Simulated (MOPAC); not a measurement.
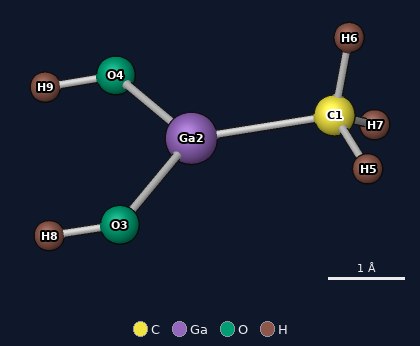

The input geometry (ball-and-stick view, seen at a tilt; atoms are numbered from 1 in the order of the input). Sticks mark near contacts. Bond lengths as drawn: C–Ga 1.92 Å, C–H 1.10 to 1.11 Å, Ga–O 1.80 Å and H–O 0.95 Å.

# Frequency calculation, with input and output: CH₅GaO₂ (part 1 of 2)

- system: CH₅GaO₂, SMILES [CH3][Ga]([OH])[OH]
- method: PM6-DH+, closed shell, dispersion DH+ (MOPAC 23.2.5)

The geometry was optimised with PM6-DH+.

### Input file (run.mop)
```
PM6-DH+ SINGLET FORCE THERMO(298,398,100) AUX(PRECISION=6) T=10M THREADS=1
CH5GaO2, PM6-DH+

C      0.145210 1     0.749447 1    -1.391626 1
Ga    -0.013419 1    -0.163767 1     0.295521 1
O      0.229264 1    -1.936083 1     0.488324 1
O     -0.419361 1     0.671920 1     1.836401 1
H      0.268208 1     0.033803 1    -2.223380 1
H      1.018805 1     1.426351 1    -1.388308 1
H     -0.750993 1     1.363987 1    -1.591314 1
H      0.149967 1    -2.379555 1     1.324398 1
H     -0.496423 1     0.215033 1     2.665511 1
```

Launched with:
```bash
mopac run.mop
```

### Log
```
MOPAC v23.2.5
PM6-DH+ CALCULATION RESULTS

 *  PM6-DH+    - CORRECT DISPERSION AND HYDROGEN BOND TERMS USING PM6-DH+
 *  SINGLET    - SPIN STATE DEFINED AS A SINGLET
 *  FORCE      - FORCE CALCULATION SPECIFIED
 *  THREADS=1  - MULTI-THREADING NOT USED
 *  AUX        - OUTPUT AUXILIARY INFORMATION
 *  THERMO     - THERMODYNAMIC QUANTITIES TO BE CALCULATED
PM6-DH+ SINGLET FORCE THERMO(298,398,100) AUX(PRECISION=6) T=10M THREADS=1
 CH5GaO2, PM6-DH+

   ATOM   CHEMICAL          X               Y               Z
  NUMBER   SYMBOL      (ANGSTROMS)     (ANGSTROMS)     (ANGSTROMS)

     1       C          0.14521000  *   0.74944700  *  -1.39162600  *
     2      Ga         -0.01341900  *  -0.16376700  *   0.29552100  *
     3       O          0.22926400  *  -1.93608300  *   0.48832400  *
     4       O         -0.41936100  *   0.67192000  *   1.83640100  *
     5       H          0.26820800  *   0.03380300  *  -2.22338000  *
     6       H          1.01880500  *   1.42635100  *  -1.38830800  *
     7       H         -0.75099300  *   1.36398700  *  -1.59131400  *
     8       H          0.14996700  *  -2.37955500  *   1.32439800  *
     9       H         -0.49642300  *   0.21503300  *   2.66551100  *

          CARTESIAN COORDINATES

    NO.       ATOM           X           Y           Z

     1         C          0.1452      0.7494     -1.3916
     2        Ga         -0.0134     -0.1638      0.2955
     3         O          0.2293     -1.9361      0.4883
     4         O         -0.4194      0.6719      1.8364
     5         H          0.2682      0.0338     -2.2234
     6         H          1.0188      1.4264     -1.3883
     7         H         -0.7510      1.3640     -1.5913
     8         H          0.1500     -2.3796      1.3244
     9         H         -0.4964      0.2150      2.6655

 "Third-Generation Hydrogen-Bonding Corrections for Semiempirical QM Methods and Force Fields"

           Empirical Formula: C H5 O2 Ga  =     9 atoms

      MOLECULAR POINT GROUP   :   C1

 SINGLET STATE CALCULATION

      RHF CALCULATION, NO. OF DOUBLY OCCUPIED LEVELS = 12

          *********************************************
          *                                           *
          *                 WARNING                   *
          *                                           *
          *********************************************

          Dispersion parameters missing for Gallium

          *********************************************
          *                                           *
          *              END OF WARNING               *
          *                                           *
          *********************************************

          HEAT OF FORMATION =    -102.518222 KCALS/MOLE

          CARTESIAN COORDINATE DERIVATIVES

   NUMBER  ATOM         X            Y            Z

     1       C     -0.003372     0.001968    -0.001257
     2      Ga     -0.011168     0.017106     0.009908
     3       O      0.013913    -0.005969    -0.006224
     4       O      0.007203    -0.027654     0.003385
     5       H      0.000505    -0.011283    -0.008633
     6       H     -0.002273    -0.003717     0.011619
     7       H      0.011057     0.010800    -0.003066
     8       H     -0.006368     0.009811     0.002190
     9       H     -0.009490     0.008941    -0.007924

 DIPOLE           X         Y         Z       TOTAL
 POINT-CHG.    -1.786    -0.011     0.005     1.786
 HYBRID         1.431    -0.013     0.006     1.431
 SUM           -0.355    -0.024     0.011     0.356

          GRADIENT NORM =   0.05106

          MOLECULAR WEIGHT =  118.78

          ROTATIONAL CONSTANTS IN CM(-1)

          A =    0.21060329   B =    0.16694840   C =    0.09480287

           PRINCIPAL MOMENTS OF INERTIA IN UNITS OF 10**(-40)*GRAM-CM**2

          A =      132.9170   B =      167.6731   C =      295.2733

          ORIENTATION OF MOLECULE IN FORCE CALCULATION

    NO.       ATOM         X         Y         Z

     1          C      -1.9705    0.0004   -0.0001
     2         Ga      -0.0455    0.0004   -0.0001
     3          O       0.9442    1.5029   -0.0001
     4          O       0.9420   -1.5037   -0.0000
     5          H      -2.3701    1.0209   -0.1338
     6          H      -2.3607   -0.3995    0.9535
     7          H      -2.3632   -0.6362   -0.8132
     8          H       1.8939    1.4949    0.0006
     9          H       1.8917   -1.4965   -0.0004

    FIRST DERIVATIVES WILL BE USED IN THE CALCULATION OF SECOND DERIVATIVES

          ESTIMATED TIME TO COMPLETE CALCULATION =        0.00 SECONDS

    FOR POINT-GROUP C1   THERE ARE   1 UNIQUE SYMMETRY FUNCTIONS.

 STEP:   1 TIME =     0.00 SECS, INTEGRAL =      0.00 TIME LEFT:    600.00
 STEP:   2 TIME =     0.01 SECS, INTEGRAL =      0.01 TIME LEFT:    599.99
 STEP:   3 TIME =     0.00 SECS, INTEGRAL =      0.01 TIME LEFT:    599.99
 STEP:   4 TIME =     0.00 SECS, INTEGRAL =      0.01 TIME LEFT:    599.99
 STEP:   5 TIME =     0.00 SECS, INTEGRAL =      0.01 TIME LEFT:    599.99
 STEP:   6 TIME =     0.01 SECS, INTEGRAL =      0.02 TIME LEFT:    599.98
 STEP:   7 TIME =     0.00 SECS, INTEGRAL =      0.02 TIME LEFT:    599.98
 STEP:   8 TIME =     0.00 SECS, INTEGRAL =      0.02 TIME LEFT:    599.98
 STEP:   9 TIME =     0.00 SECS, INTEGRAL =      0.02 TIME LEFT:    599.98
 STEP:  10 TIME =     0.00 SECS, INTEGRAL =      0.02 TIME LEFT:    599.98
 STEP:  11 TIME =     0.01 SECS, INTEGRAL =      0.02 TIME LEFT:    599.98
 STEP:  12 TIME =     0.00 SECS, INTEGRAL =      0.02 TIME LEFT:    599.98
 STEP:  13 TIME =     0.00 SECS, INTEGRAL =      0.02 TIME LEFT:    599.98
 STEP:  14 TIME =     0.00 SECS, INTEGRAL =      0.02 TIME LEFT:    599.98
 STEP:  15 TIME =     0.01 SECS, INTEGRAL =      0.03 TIME LEFT:    599.97
 STEP:  16 TIME =     0.00 SECS, INTEGRAL =      0.03 TIME LEFT:    599.97
 STEP:  17 TIME =     0.00 SECS, INTEGRAL =      0.03 TIME LEFT:    599.97
 STEP:  18 TIME =     0.00 SECS, INTEGRAL =      0.03 TIME LEFT:    599.97
 STEP:  19 TIME =     0.00 SECS, INTEGRAL =      0.03 TIME LEFT:    599.97
 STEP:  20 TIME =     0.01 SECS, INTEGRAL =      0.04 TIME LEFT:    599.96
 STEP:  21 TIME =     0.00 SECS, INTEGRAL =      0.04 TIME LEFT:    599.96
 STEP:  22 TIME =     0.00 SECS, INTEGRAL =      0.04 TIME LEFT:    599.96
 STEP:  23 TIME =     0.00 SECS, INTEGRAL =      0.04 TIME LEFT:    599.96
 STEP:  24 TIME =     0.00 SECS, INTEGRAL =      0.04 TIME LEFT:    599.96
 STEP:  25 TIME =     0.00 SECS, INTEGRAL =      0.04 TIME LEFT:    599.96
 STEP:  26 TIME =     0.00 SECS, INTEGRAL =      0.04 TIME LEFT:    599.96
 STEP:  27 TIME =     0.00 SECS, INTEGRAL =      0.04 TIME LEFT:    599.96

(To convert to Hartree/Bohr^2, multiply by (10^(-21) x N x a0^2)/(4.184 x 627.51) =  0.0642)

           FORCE MATRIX IN MILLIDYNES/ANGSTROM

                  C  1      Ga  2       O  3       O  4       H  5       H  6
 ------------------------------------------------------------------------------
     C    1   9.635891
    Ga    2   2.570450   9.446971
     O    3   0.165338   3.813931   5.970349
     O    4   0.169519   3.814893   0.301026   5.969228
     H    5   3.488282   0.524253   0.035985   0.044458   4.115185
     H    6   3.464828   0.533550   0.035848   0.033500   0.424157   4.100006
     H    7   3.471428   0.531227   0.038414   0.034269   0.422187   0.428783
     H    8   0.056784   0.635620   2.970359   0.095671   0.008450   0.014703
     H    9   0.057827   0.635294   0.095647   2.971118   0.018413   0.010541

                  H  7       H  8       H  9
 ------------------------------------------
     H    7   4.104674
     H    8   0.016034   3.388990
     H    9   0.009496   0.051754   3.389377

          HEAT OF FORMATION =    -102.518222 KCALS/MOLE

          ZERO POINT ENERGY      33.610 KCAL/MOL

           NORMAL COORDINATE ANALYSIS (Total motion = 1 Angstrom)

   Root No.       1         2         3         4         5         6         7         8

                 1 A       2 A       3 A       4 A       5 A       6 A       7 A       8 A

                  58.4     148.0     151.0     177.7     343.7     402.0     648.8     706.3

           1    0.0001   -0.0001   -0.0001   -0.0444   -0.0001    0.0001    0.1393   -0.0013
           2   -0.0015    0.1153   -0.0077   -0.0004   -0.0001   -0.0002    0.0009   -0.0138
           3    0.0013   -0.0038   -0.0908    0.0004   -0.0003    0.0136   -0.0005    0.0001
           4    0.0000   -0.0000   -0.0001   -0.0440   -0.0000   -0.0000   -0.0032    0.0008
           5    0.0006   -0.0330    0.0022    0.0001    0.0000    0.0001    0.0002   -0.0423
           6   -0.0003    0.0028    0.0658   -0.0002    0.0002    0.0009    0.0001   -0.0000
           7    0.0011   -0.0650    0.0046    0.1101    0.0001    0.0002   -0.0523    0.0451
           8   -0.0001    0.0091   -0.0008   -0.1002   -0.0002   -0.0002   -0.1021    0.1060
           9   -0.0184   -0.0044   -0.0907    0.0004   -0.0302   -0.0349    0.0001   -0.0001
          10   -0.0012    0.0653   -0.0041    0.1099    0.0001   -0.0001   -0.0516   -0.0471
          11   -0.0002    0.0092   -0.0003    0.1001    0.0002   -0.0000    0.1004    0.1102
          12    0.0191   -0.0034   -0.0906    0.0003    0.0285   -0.0357   -0.0000   -0.0000
          13   -0.0025    0.1007    0.0083   -0.0444   -0.0001   -0.0028    0.1210    0.1022
          14    0.0367    0.1576   -0.0099   -0.0000    0.0001   -0.0002    0.0010    0.0324
          15    0.3012    0.0030   -0.1339    0.0005    0.0002    0.0222    0.0005    0.0006
          16   -0.0004   -0.0440   -0.1042   -0.0448    0.0017    0.0226    0.1277   -0.0421
          17   -0.2893    0.1486   -0.0113   -0.0001    0.0000   -0.0015   -0.0029    0.0323
          18   -0.1199   -0.0087   -0.1373    0.0007    0.0007    0.0227    0.0019    0.0001
          19    0.0032   -0.0585    0.0946   -0.0449   -0.0021   -0.0189    0.1255   -0.0657
          20    0.2400    0.1635   -0.0101    0.0006    0.0003    0.0012   -0.0037    0.0331
          21   -0.1898   -0.0120   -0.1372   -0.0006    0.0007    0.0221   -0.0001   -0.0008
          22    0.0011   -0.0684    0.0049    0.1078   -0.0005   -0.0004   -0.0812    0.0866
          23   -0.0011    0.0750   -0.0057   -0.2150    0.0010    0.0009    0.1024   -0.2172
          24   -0.0188   -0.0040   -0.0953   -0.0007    0.4755    0.4086   -0.0012    0.0009
          25   -0.0012    0.0687   -0.0043    0.1075   -0.0003    0.0002   -0.0795   -0.0900
          26   -0.0011    0.0750   -0.0047    0.2139   -0.0007    0.0009   -0.0964   -0.2238
          27    0.0182   -0.0028   -0.0914    0.0005   -0.4611    0.4228   -0.0000    0.0009

   Root No.       9        10        11        12        13        14        15        16

                 9 A      10 A      11 A      12 A      13 A      14 A      15 A      16 A

                 726.9     821.4     874.7     886.3     901.0    1224.0    1229.9    1261.0

           1    0.1307   -0.0005   -0.0021   -0.0143    0.0025   -0.0061    0.0032   -0.0624
           2    0.0018    0.0047    0.0011    0.0030   -0.0603   -0.0453   -0.0010    0.0036
           3   -0.0010   -0.0001   -0.0681    0.0009   -0.0010    0.0009   -0.0442   -0.0020
           4   -0.0377   -0.0002    0.0006    0.0236    0.0003   -0.0003    0.0001   -0.0006
           5   -0.0009   -0.0186   -0.0002   -0.0005    0.0079    0.0002    0.0000    0.0000
           6    0.0001    0.0000    0.0081   -0.0001    0.0001   -0.0000   -0.0002   -0.0000
           7    0.0203    0.0453   -0.0006   -0.0446    0.0025   -0.0004    0.0001   -0.0013
           8    0.0610    0.0173   -0.0003   -0.0136   -0.0079   -0.0003   -0.0001   -0.0002
           9   -0.0001    0.0001   -0.0018   -0.0000   -0.0000   -0.0001   -0.0002    0.0000
          10    0.0190   -0.0444   -0.0004   -0.0448   -0.0054    0.0000    0.0001   -0.0013
          11   -0.0573    0.0169    0.0006    0.0143   -0.0080   -0.0006    0.0001    0.0002
          12    0.0000    0.0000   -0.0017    0.0001    0.0001    0.0001    0.0001    0.0000
          13    0.1032   -0.0595   -0.0617   -0.0411    0.3541   -0.1180   -0.0002    0.2946
          14    0.0010   -0.0222   -0.0026   -0.0126    0.1001   -0.0590    0.0579    0.1343
          15    0.0016    0.0003    0.1123   -0.0007    0.0021    0.0603    0.4286   -0.0006
          16    0.1164    0.0237    0.3921   -0.0216   -0.1339    0.0915   -0.1502    0.2582
          17   -0.0047   -0.0182   -0.0082   -0.0014    0.0923    0.3586    0.1878   -0.0709
          18    0.0028    0.0019    0.1163   -0.0078   -0.0020    0.1984   -0.0049    0.0921
          19    0.1103    0.0369   -0.3286   -0.0079   -0.2266    0.1222    0.1030    0.2715
          20   -0.0061   -0.0198    0.0058   -0.0001    0.0967    0.2456   -0.2337   -0.1105
          21    0.0014   -0.0020    0.1126    0.0037    0.0049   -0.2691    0.1118   -0.0654
          22    0.0500   -0.0116    0.0001    0.0134   -0.0066    0.0004   -0.0001    0.0007
          23   -0.1864    0.3755   -0.0048   -0.3959    0.0533   -0.0033    0.0008   -0.0133
          24    0.0005   -0.0008   -0.0191    0.0011   -0.0010   -0.0000    0.0015    0.0001
          25    0.0471    0.0119   -0.0003    0.0135    0.0085    0.0002   -0.0001    0.0008
          26    0.1774    0.3694    0.0016    0.3970    0.0826   -0.0001   -0.0009    0.0137
          27   -0.0012   -0.0007   -0.0155   -0.0003   -0.0002    0.0000    0.0013   -0.0002

   Root No.      17        18        19        20        21

                17 A      18 A      19 A      20 A      21 A

                2423.7    2456.8    2658.0    2663.2    2747.8

           1    0.0000    0.0000   -0.0000    0.0002    0.0237
           2    0.0001    0.0000    0.0005   -0.0510   -0.0001
           3    0.0000    0.0000   -0.0538   -0.0005    0.0001
           4   -0.0000   -0.0013    0.0000   -0.0000    0.0009
           5   -0.0001   -0.0000    0.0000   -0.0002    0.0000
           6   -0.0000    0.0000   -0.0003   -0.0000   -0.0000
           7   -0.0267   -0.0260   -0.0000    0.0000   -0.0007
           8   -0.0041   -0.0051   -0.0000   -0.0001   -0.0003
           9   -0.0000   -0.0000   -0.0001    0.0000    0.0000
          10    0.0263   -0.0264   -0.0000    0.0000   -0.0007
          11   -0.0041    0.0052    0.0000   -0.0001    0.0002
          12   -0.0000    0.0000   -0.0001   -0.0000   -0.0000
          13    0.0004    0.0024    0.0275   -0.1827   -0.1141
          14   -0.0004   -0.0060   -0.0676    0.4286    0.2996
          15    0.0001    0.0009   -0.0169   -0.0597   -0.0395
          16   -0.0002    0.0030   -0.1802    0.0682   -0.1093
          17   -0.0000    0.0024   -0.1777    0.0430   -0.1147
          18    0.0001   -0.0064    0.3990   -0.1619    0.2750
          19   -0.0003    0.0028    0.1526    0.1134   -0.1110
          20   -0.0001    0.0038    0.2387    0.1536   -0.1844
          21   -0.0001    0.0054    0.2791    0.2277   -0.2367
          22    0.4714    0.4541    0.0002    0.0000    0.0068
          23    0.0686    0.0619    0.0001   -0.0001   -0.0001
          24    0.0003    0.0003    0.0002   -0.0000    0.0000
          25   -0.4639    0.4613    0.0003   -0.0008    0.0068
          26    0.0678   -0.0633   -0.0001    0.0002    0.0000
          27    0.0002   -0.0002    0.0003    0.0001    0.0000

           MASS-WEIGHTED COORDINATE ANALYSIS (NORMAL COORDINATES)

   Root No.       1         2         3         4         5         6         7         8

                 1 A       2 A       3 A       4 A       5 A       6 A       7 A       8 A

                  58.4     148.0     151.0     177.7     343.7     402.0     648.8     706.3

           1    0.0006   -0.0007   -0.0005   -0.1547   -0.0004    0.0004    0.5656   -0.0054
           2   -0.0094    0.5730   -0.0308   -0.0015   -0.0003   -0.0010    0.0038   -0.0569
           3    0.0081   -0.0190   -0.3610    0.0014   -0.0013    0.0750   -0.0019    0.0004
           4    0.0000   -0.0003   -0.0010   -0.3695   -0.0001   -0.0005   -0.0317    0.0080
           5    0.0085   -0.3955    0.0211    0.0009    0.0001    0.0009    0.0020   -0.4211
           6   -0.0038    0.0337    0.6306   -0.0020    0.0025    0.0116    0.0005   -0.0002
           7    0.0078   -0.3727    0.0213    0.4427    0.0005    0.0010   -0.2452    0.2152
           8   -0.0010    0.0522   -0.0038   -0.4029   -0.0013   -0.0013   -0.4784    0.5058
           9   -0.1350   -0.0255   -0.4163    0.0014   -0.1762   -0.2226    0.0003   -0.0004
          10   -0.0085    0.3745   -0.0187    0.4422    0.0004   -0.0006   -0.2417   -0.2246
          11   -0.0017    0.0530   -0.0016    0.4026    0.0012   -0.0002    0.4709    0.5258
          12    0.1402   -0.0195   -0.4156    0.0013    0.1663   -0.2278   -0.0001   -0.0001
          13   -0.0046    0.1449    0.0096   -0.0448   -0.0001   -0.0045    0.1424    0.1224
          14    0.0674    0.2269   -0.0114   -0.0000    0.0001   -0.0004    0.0012    0.0388
          15    0.5538    0.0044   -0.1542    0.0005    0.0002    0.0355    0.0006    0.0008
          16   -0.0008   -0.0634   -0.1200   -0.0453    0.0025    0.0362    0.1502   -0.0504
          17   -0.5320    0.2140   -0.0130   -0.0001    0.0000   -0.0025   -0.0034    0.0387
          18   -0.2204   -0.0126   -0.1581    0.0007    0.0010    0.0364    0.0022    0.0002
          19    0.0059   -0.0843    0.1090   -0.0454   -0.0030   -0.0303    0.1476   -0.0787
          20    0.4413    0.2354   -0.0117    0.0006    0.0004    0.0020   -0.0043    0.0396
          21   -0.3490   -0.0172   -0.1580   -0.0006    0.0011    0.0354   -0.0001   -0.0009
          22    0.0021   -0.0984    0.0057    0.1088   -0.0007   -0.0006   -0.0955    0.1037
          23   -0.0021    0.1079   -0.0065   -0.2171    0.0014    0.0014    0.1204   -0.2602
          24   -0.0346   -0.0058   -0.1098   -0.0007    0.6965    0.6544   -0.0014    0.0011
          25   -0.0022    0.0988   -0.0050    0.1086   -0.0004    0.0004   -0.0936   -0.1078
          26   -0.0021    0.1079   -0.0054    0.2160   -0.0010    0.0014   -0.1134   -0.2680
          27    0.0335   -0.0040   -0.1053    0.0005   -0.6754    0.6771   -0.0000    0.0011

   Root No.       9        10        11        12        13        14        15        16

                 9 A      10 A      11 A      12 A      13 A      14 A      15 A      16 A

                 726.9     821.4     874.7     886.3     901.0    1224.0    1229.9    1261.0
```

Timing: the MOPAC run behind this (9 atoms in its input) took 0.08 s on one thread of Intel Xeon 6975P-C (Granite Rapids). The host was shared with other jobs, which can slow a run.
